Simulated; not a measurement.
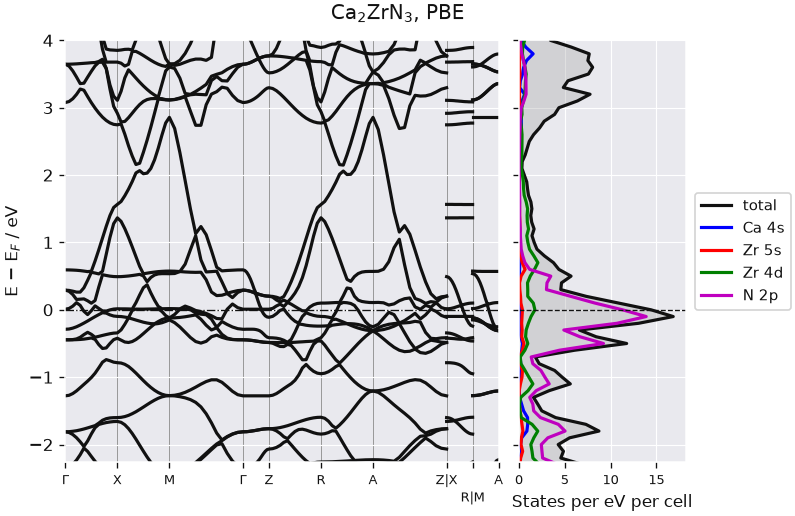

Band structure and density of states. Energies are counted from the Fermi level. The partial curves are projected on Löwdin-orthogonalised atomic shells; they sum to less than the total at higher energies, where shells without a projector contribute.

**Which Bravais lattice do the labels of the path belong to?**

A primitive tetragonal lattice: the path Γ–X–M–Γ–Z–R–A–Z|X–R|M–A runs through the special points of its Brillouin zone.

System: Ca₂ZrN₃, space group P4/mmm, 6 atoms in the cell; a = 4.20 Å, b = 4.20 Å, c = 8.40 Å, α = 90.00°, β = 90.00°, γ = 90.00°.

DFT PBE, scalar-relativistic, plane waves, PAW, no spin polarisation, 10×10×6 k mesh, 420 eV cutoff, Gaussian smearing of 0.1 eV.

**Is there a gap at the Fermi level?**

A metal: bands cross the Fermi level along this path.

**What is the density of states at the Fermi level?**

The density of states at the Fermi level isn't well fixed here: it changes fast, and within 0.3 eV it runs from 4.6 to 17 per eV and cell.

The structure is an invented one, so it need not be a known or stable phase. The electron count is odd and the run has no spin polarisation, so a magnetic state may lie lower.

The PBE single point behind this (6 atoms in its input) took 90 s of wall time on one thread of Intel Xeon Platinum 8488C (Sapphire Rapids), with a peak memory of 0.82 GiB. The command was `dft run input.yaml --threads 1 --pin off --max-ram 2560MiB --backend cpu --events-out ev --progress --plain --runs-dir out`. The host was shared, and the program was a development build.
